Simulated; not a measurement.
# Charge states of Ru_Al in AlN

Ru on an Al site (Ru_Al) in AlN (F4̄3m), in a supercell of 54 atoms, by r²SCAN. Formation energies are given with chemical potentials of the pure elements. For Al that is the Al-rich limit. Other conditions shift all charge states alike, by an amount that depends on the compounds of Ru too. The solid line is the lowest formation energy, dotted lines continue each charge state, and the slope is the charge.

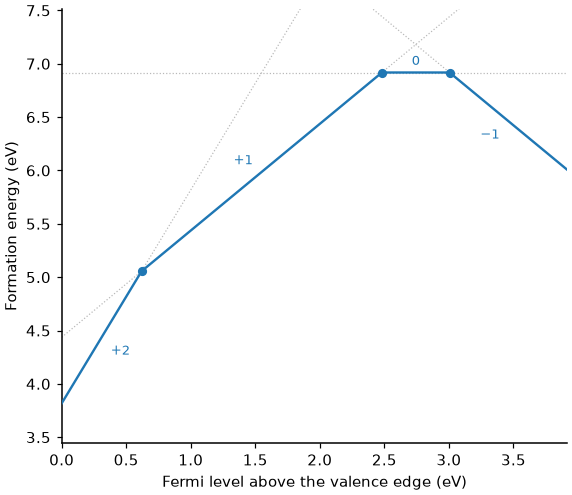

## Read from the plot

1. Which charge state is the lowest with the Fermi level 3.1 eV above the valence edge, and what does the defect cost there?
2. Where is the level ε(+1/0)?
3. Does it act as a donor or an acceptor when the Fermi level is in the middle of the gap?

## Answers

1. −1, at 6.82 eV.
2. 2.48 eV above the valence edge, which is 1.44 eV below the conduction edge.
3. As a donor: it is positively charged.

Charge states from +2 to −1 were run. Charged states carry corrections for the periodic images and the potential's zero, of up to 1.81 eV. The gap is 3.92 eV in r²SCAN, as a rule still less than the measured one. Ru is taken from the pure element. If one of its compounds is more stable under these conditions, the defect costs more, by the same amount in every charge state. Whether AlN takes this structure at room conditions isn't tested here.

Values given without a source come from calculations.

Wall times in the study that this comes from, which may hold more runs than are used here, all on 4 threads of Arm Neoverse V1, shared host:

| run | level | formula | atoms | charge | k-mesh | cutoff | runs | wall time |
| --- | --- | --- | --- | --- | --- | --- | --- | --- |
| relaxation of atoms | r2SCAN | Al26RuN27 | 54 | -1 to +1 | 1×1×1 | 500 eV | 2 | 67 s to 2 min each |
| relaxation of atoms | r2SCAN, spin-polarised | Al26RuN27 | 54 | -1 to +2 | 1×1×1 | 500 eV | 9 | 1.8 to 7.5 min each |
| relaxation of atoms and bands | r2SCAN | AlN | 2 | 0 | 3×3×3 | 500 eV | 1 | 2.2 s |
| SCF, from a saved state | r2SCAN | Al26RuN27 | 54 | -1 to +1 | 2×2×2 | 500 eV | 2 | 47 to 51 s each |
| SCF, from a saved state | r2SCAN, spin-polarised | Al26RuN27 | 54 | 0 | 2×2×2 | 500 eV | 7 | 2.5 to 17 min each |
| SCF and fields at the nuclei, from a saved state | r2SCAN, spin-polarised | Al26RuN27 | 54 | -1 to +2 | 2×2×2 | 500 eV | 9 | 1.8 to 2.6 min each |
| SCF and bands | r2SCAN | AlN | 2 | 0 | 6×6×6 | 500 eV | 1 | 1.7 s |
| place-levels (post-processing) | r2SCAN | Al26RuN27 | 54 | 0 | – | – | 1 | 1.2 s |

Each time is that of one step. Some steps read the files of earlier runs, which need not all be listed here.
